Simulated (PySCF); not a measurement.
# NMR shielding calculation of C$_{6}$H$_{11}$N

- system: C$_{6}$H$_{11}$N, SMILES CN(C)C1=CCC1
- method: GIAO PBE0/STO-3G NMR shielding, non-relativistic, gas phase (PySCF 2.14.0)

Some settings of this run were made unusual or wrong on purpose. The geometry comes from this level: GFN2-xTB, coordinate held. Figures and captions count atoms from 1; the log counts them from 0 in places.

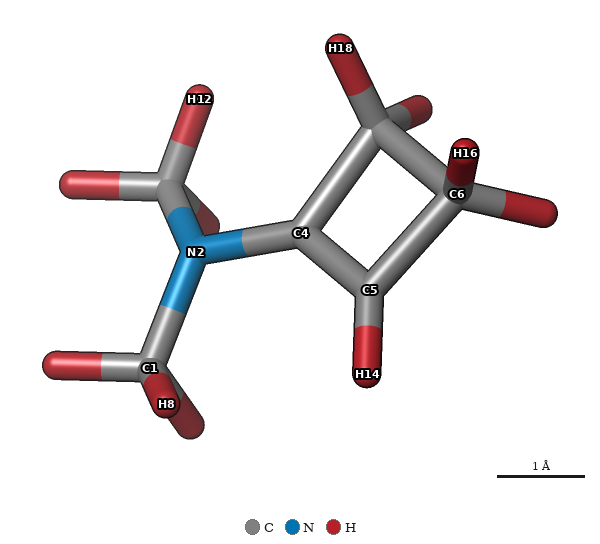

**Figure 1.** The structure as given in the input (stick view, seen at a tilt; atoms are numbered from 1 in the order of the input). Bond lengths as drawn: C–C 1.34 to 1.55 Å, C–H 1.07 to 1.10 Å and C–N 1.37 to 1.44 Å.

### What the run reported

- outcome: converged
- total energy: −286.096940 hartree
- HOMO: −3.01 eV
- LUMO: 4.76 eV
- dipole moment: 1.58 D
- isotropic shielding, C: 121.5 to 207.1 ppm
- isotropic shielding, N: 270.9 ppm
- isotropic shielding, H: 29.1 to 31.6 ppm
- hardware: 1 CPU thread, shared host
- wall time: 2.6 s
- peak memory: 0.41 GiB

Some settings of this run were drawn to be unusual or wrong. It converged; results that depend on the unusual settings are not reference values.

### Input file
```
{"job": {"kind": "nmr", "xc": "PBE0", "basis": "STO-3G", "every": 1, "pop": false}, "charge": 0, "multiplicity": 1}
C     -1.708682    -0.406304     1.230869
N     -0.980589     0.249459     0.172192
C     -1.684327     0.355555    -1.082480
C      0.376198     0.057875     0.139077
C      1.309186    -0.392306     0.989877
C      2.450698    -0.076749     0.059446
C      1.371509     0.441657    -0.924757
H     -1.146835    -0.310522     2.157156
H     -1.873249    -1.473161     1.027519
H     -2.678045     0.078695     1.352413
H     -2.630878     0.873444    -0.918258
H     -1.087422     0.932881    -1.784947
H     -1.900190    -0.626925    -1.525983
H      1.299625    -0.819092     1.974214
H      3.019139    -0.934391    -0.301407
H      3.145616     0.687262     0.409111
H      1.300691    -0.120707    -1.855433
H      1.429758     1.506141    -1.148408
```

The first line tells a small driver script what to run in PySCF; the rest is the geometry in Å.

Launched with:
```bash
OMP_NUM_THREADS=1 python <driver script> task.json out
```

### Log
```
coarse grid: 14400 points
cycle   1  E = -286.0982819467  dE =  1.110e+00  |g| = 2.437e-01  |ddm| = 5.395e+00
cycle   2  E = -286.0997357588  dE = -1.454e-03  |g| = 2.516e-01  |ddm| = 6.842e-01
cycle   3  E = -286.1172317427  dE = -1.750e-02  |g| = 8.178e-02  |ddm| = 4.045e-01
cycle   4  E = -286.1192465192  dE = -2.015e-03  |g| = 1.662e-02  |ddm| = 1.283e-01
cycle   5  E = -286.1193203900  dE = -7.387e-05  |g| = 5.059e-03  |ddm| = 2.674e-02
cycle   6  E = -286.1193284629  dE = -8.073e-06  |g| = 2.515e-04  |ddm| = 7.332e-03
final grid: 137336 points
cycle   7  E = -286.0969346969  dE = -1.110e-05  |g| = 3.915e-03  |ddm| = 1.544e-02
cycle   8  E = -286.0969366027  dE = -1.906e-06  |g| = 3.174e-03  |ddm| = 1.000e-02
cycle   9  E = -286.0969395626  dE = -2.960e-06  |g| = 9.499e-04  |ddm| = 5.134e-03
cycle  10  E = -286.0969398423  dE = -2.798e-07  |g| = 9.215e-05  |ddm| = 1.353e-03
cycle  11  E = -286.0969398450  dE = -2.611e-09  |g| = 2.326e-05  |ddm| = 1.459e-04
cycle  12  E = -286.0969398451  dE = -1.467e-10  |g| = 6.442e-06  |ddm| = 3.291e-05
```

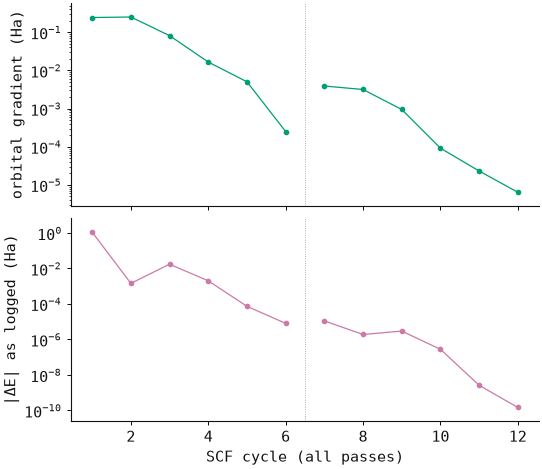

**Figure 2.** Convergence of the self-consistent field: orbital gradient and size of the energy change against the SCF cycle. The dotted line marks the change from a coarse to the final integration grid. The first 6 cycles use a coarse grid, the final grid takes over at cycle 7, and the field converges after 12 cycles in all.

```
converged SCF energy = -286.0969398451

GIAO shielding tensors (ppm)
atom      isotropic    diamagn.    paramagn.     s11        s22        s33       span
  0 C      199.048     245.082     -46.035    179.832    186.153    231.158     51.326
  1 N      270.904     311.086     -40.182    235.957    262.394    314.361     78.404
  2 C      198.345     245.292     -46.947    180.706    183.361    230.967     50.260
  3 C      121.490     255.156    -133.666     52.534    137.033    174.905    122.371
  4 C      147.666     259.705    -112.039     89.843    158.904    194.252    104.409
  5 C      207.078     251.524     -44.446    197.221    207.985    216.028     18.807
  6 C      203.433     250.051     -46.618    191.687    197.987    220.624     28.937
  7 H       30.593      31.664      -1.070     24.635     29.649     37.495     12.860
  8 H       31.224      31.055       0.169     27.038     28.126     38.508     11.470
  9 H       31.219      30.274       0.945     25.885     28.470     39.303     13.418
 10 H       31.212      30.405       0.807     25.913     28.386     39.338     13.425
 11 H       30.976      31.936      -0.960     24.693     31.044     37.191     12.498
 12 H       31.308      31.177       0.131     27.342     27.898     38.684     11.341
 13 H       29.149      33.782      -4.633     25.587     27.633     34.228      8.641
 14 H       31.572      30.983       0.589     26.895     28.496     39.326     12.431
 15 H       31.512      30.667       0.846     26.787     28.351     39.398     12.611
 16 H       31.281      32.908      -1.627     26.504     29.702     37.637     11.133
 17 H       31.174      32.368      -1.194     26.252     29.292     37.979     11.727
```

Hardware: one thread of AMD EPYC 9R45. The machine was shared with other jobs.
